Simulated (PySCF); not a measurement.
# AlO (doublet): what the fields show

```xyz
2

Al    0.0000    0.0000   -0.6044
O     0.0000    0.0000    1.0196
```

The calculation used PBE0/def2-TZVPPD, non-relativistic Hamiltonian with scalar-relativistic core potentials where named, at a bond length of 1.624 Å in PySCF.

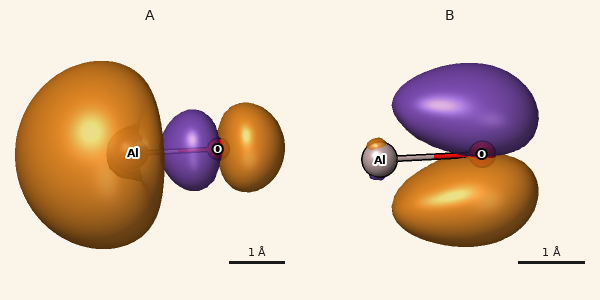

Figure 1. Two frontier α-spin orbitals, each drawn at the value that holds 80 % of its norm (orange and purple are the two phases), in no order; of a degenerate pair one member is drawn.

Question: Name the orbitals and rank them from lowest to highest energy.

Answer: Orbital B: π, occupied in this spin, −8.20 eV; mainly on O (85 %).
Orbital A: σ, occupied in this spin, −7.84 eV; mainly on Al (80 %).

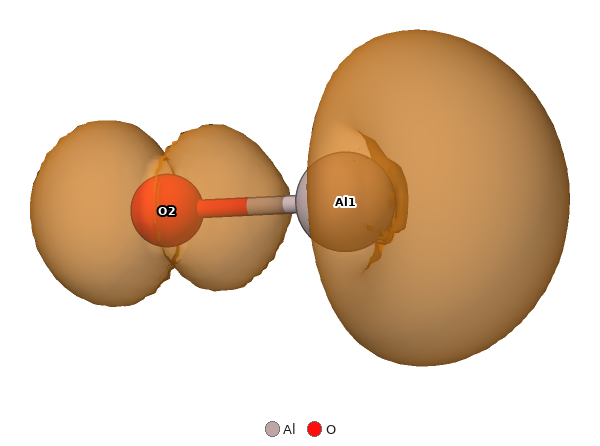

Figure 2. Isosurfaces of the spin density at +0.02 (orange) and −0.02 e/Å³ (purple), seen from one side.

Question: Which atoms carry the spin?

Answer: The unpaired spin (1 electron) lies mostly on Al1 (about 0.6) and O2 (about 0.4), in electrons by Hirshfeld's partition.

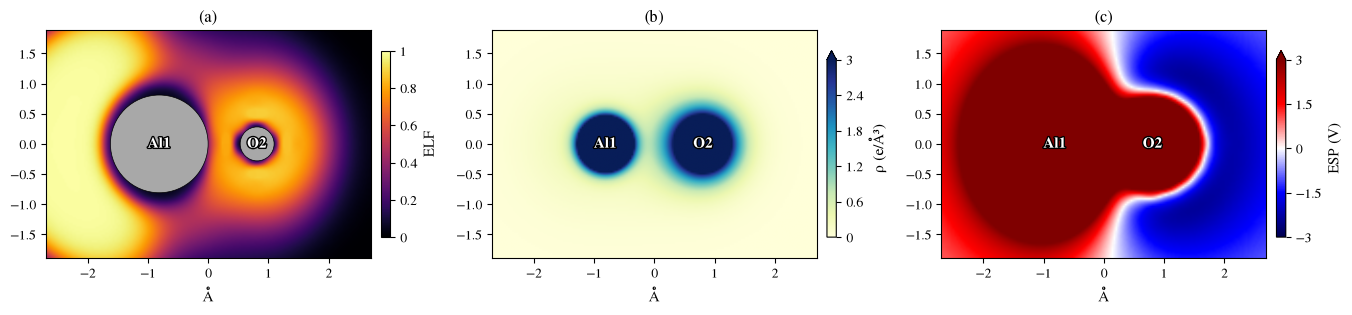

Figure 3. (a) electron localisation function; (b) total electron density; (c) electrostatic potential on a plane that holds the molecular axis. Grey discs cover the atomic cores in the ELF map.

Question: Read the bonding off the picture.

Answer: The plane passes through Al and O nuclei.
Al–O (1.62 Å): ρ at the midpoint is about 1 e/Å³; the ELF peaks at about 0.80 in the valence shell of O, 0.6 Å from its nucleus, and is about 0.35 at the midpoint.
The ELF also peaks beside O2 and Al1, away from the bonds: non-bonding electrons, paired or unpaired.
Outside the dense part of the molecule the potential is most negative (−2.3 V) near O2.
